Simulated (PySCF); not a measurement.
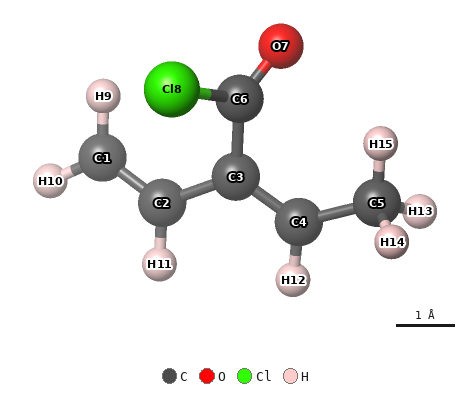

**Figure 1.** The structure as given in the input (ball-and-stick view, seen at a tilt; atoms are numbered from 1 in the order of the input).

# NMR shielding calculation of C6H7ClO

The run: NMR shielding calculation of C6H7ClO. Method and program: GIAO BHandHLYP/6-31G NMR shielding, non-relativistic, gas phase (PySCF 2.14.0).

The geometry comes from this level: GFN2-xTB. Figures and captions count atoms from 1; the log counts them from 0 in places.

### Input file
```
{"job": {"kind": "nmr", "xc": "BHandHLYP", "basis": "6-31G", "pop": false}, "charge": 0, "multiplicity": 1}
C      2.556008    -0.595964     0.060744
C      1.373819    -0.670641    -0.537923
C      0.143832    -0.054353    -0.052157
C     -1.057584    -0.410555    -0.534302
C     -2.380113     0.130963    -0.132389
C      0.246859     0.991511     0.978724
O     -0.258648     1.054092     2.048671
Cl     1.255608     2.349035     0.407592
H      2.710412    -0.041491     0.970854
H      3.417828    -1.096424    -0.345409
H      1.259188    -1.260751    -1.437687
H     -1.084635    -1.157570    -1.318746
H     -3.033470    -0.689459     0.163711
H     -2.849481     0.625025    -0.983954
H     -2.304037     0.834571     0.690359
```

The first line tells a small driver script what to run in PySCF; the rest is the geometry in Å.

Run on 1 CPU thread, shared host.

Command:
```bash
OMP_NUM_THREADS=1 python <driver script> task.json out
```

### The program's output
```
coarse grid: 13568 points
cycle   1  E = -767.7825838591  dE =  1.606e+00  |g| = 8.285e-01  |ddm| = 3.821e+00
cycle   2  E = -767.5520300492  dE =  2.306e-01  |g| = 1.431e+00  |ddm| = 2.289e+00
cycle   3  E = -767.9478471838  dE = -3.958e-01  |g| = 1.178e-01  |ddm| = 1.447e+00
cycle   4  E = -767.9514290038  dE = -3.582e-03  |g| = 5.284e-02  |ddm| = 2.411e-01
cycle   5  E = -767.9521684816  dE = -7.395e-04  |g| = 1.031e-02  |ddm| = 7.945e-02
cycle   6  E = -767.9522026051  dE = -3.412e-05  |g| = 4.134e-03  |ddm| = 2.104e-02
cycle   7  E = -767.9522088455  dE = -6.240e-06  |g| = 1.733e-03  |ddm| = 8.847e-03
final grid: 127808 points
cycle   8  E = -767.9063014068  dE = -5.352e-06  |g| = 3.137e-03  |ddm| = 1.196e-02
cycle   9  E = -767.9063008787  dE =  5.281e-07  |g| = 3.684e-03  |ddm| = 8.589e-03
cycle  10  E = -767.9063042706  dE = -3.392e-06  |g| = 5.543e-04  |ddm| = 4.577e-03
cycle  11  E = -767.9063043431  dE = -7.255e-08  |g| = 1.712e-04  |ddm| = 6.039e-04
cycle  12  E = -767.9063043504  dE = -7.223e-09  |g| = 8.252e-05  |ddm| = 3.229e-04
cycle  13  E = -767.9063043530  dE = -2.658e-09  |g| = 1.460e-05  |ddm| = 1.341e-04
cycle  14  E = -767.9063043531  dE = -8.004e-11  |g| = 6.881e-06  |ddm| = 3.719e-05
```

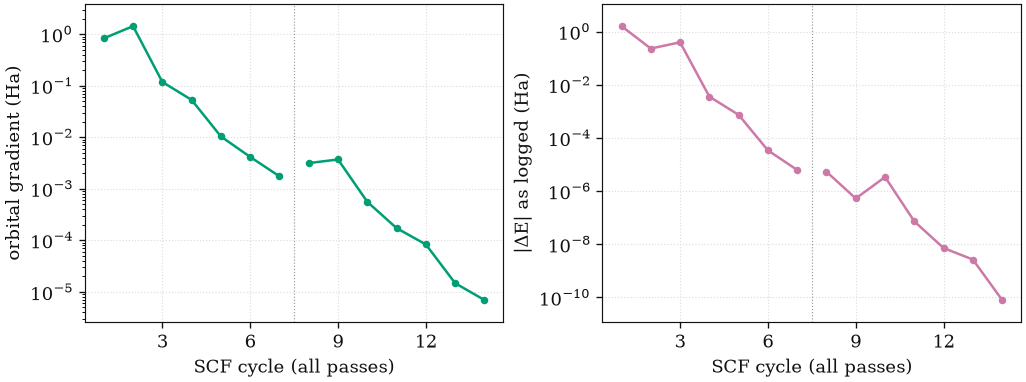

**Figure 2.** Convergence of the self-consistent field: orbital gradient and size of the energy change against the SCF cycle. The dotted line marks the change from a coarse to the final integration grid. The first 7 cycles use a coarse grid, the final grid takes over at cycle 8, and the field converges after 14 cycles in all.

```
converged SCF energy = -767.9063043531

GIAO shielding tensors (ppm)
atom      isotropic    diamagn.    paramagn.     s11        s22        s33       span
  0 C       81.603     257.621    -176.018    -22.072     82.747    184.135    206.207
  1 C       68.396     252.725    -184.329    -41.461     82.671    163.977    205.438
  2 C       61.901     258.910    -197.009    -32.972     79.466    139.209    172.181
  3 C       65.280     255.560    -190.279    -26.819     51.827    170.833    197.653
  4 C      185.579     247.611     -62.033    169.665    187.274    199.797     30.132
  5 C       24.705     260.640    -235.935    -83.645     74.587     83.174    166.818
  6 O     -301.937     397.568    -699.505   -781.855   -396.261    272.304   1054.158
  7 Cl     498.961    1145.671    -646.710    103.614    412.007    981.262    877.648
  8 H       27.487      32.072      -4.585     24.128     26.511     31.823      7.696
  9 H       27.385      29.023      -1.637     25.237     26.859     30.060      4.822
 10 H       26.695      30.704      -4.009     25.016     25.589     29.481      4.465
 11 H       27.102      32.510      -5.407     24.768     26.195     30.344      5.576
 12 H       31.352      29.569       1.784     27.514     28.679     37.863     10.349
 13 H       31.434      29.276       2.158     27.608     29.014     37.680     10.071
 14 H       31.045      30.566       0.479     25.752     32.326     35.057      9.305
```

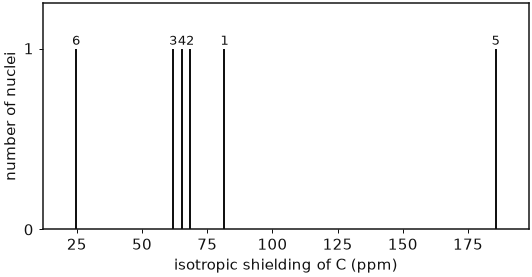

**Figure 3.** Isotropic shieldings of the carbon nuclei in this fixed geometry, labelled by atom number; shielding grows to the right, so chemical shift grows to the left. The least shielded is C6 (24.7 ppm), the most shielded C5 (185.6 ppm).

### Key numbers

```tsv
quantity	value
outcome	converged
total energy	−767.906304 hartree
HOMO	−7.86 eV
LUMO	−0.39 eV
dipole moment	3.61 D
isotropic shielding, C	24.7 to 185.6 ppm
isotropic shielding, O	−301.9 ppm
isotropic shielding, Cl	499.0 ppm
isotropic shielding, H	26.7 to 31.4 ppm
wall time	8.9 s
peak memory	0.56 GiB
```

Settings chosen away from the usual ones: BHandHLYP/6-31G.

Hardware used: one thread of Arm Neoverse V2. The machine was shared with other jobs.
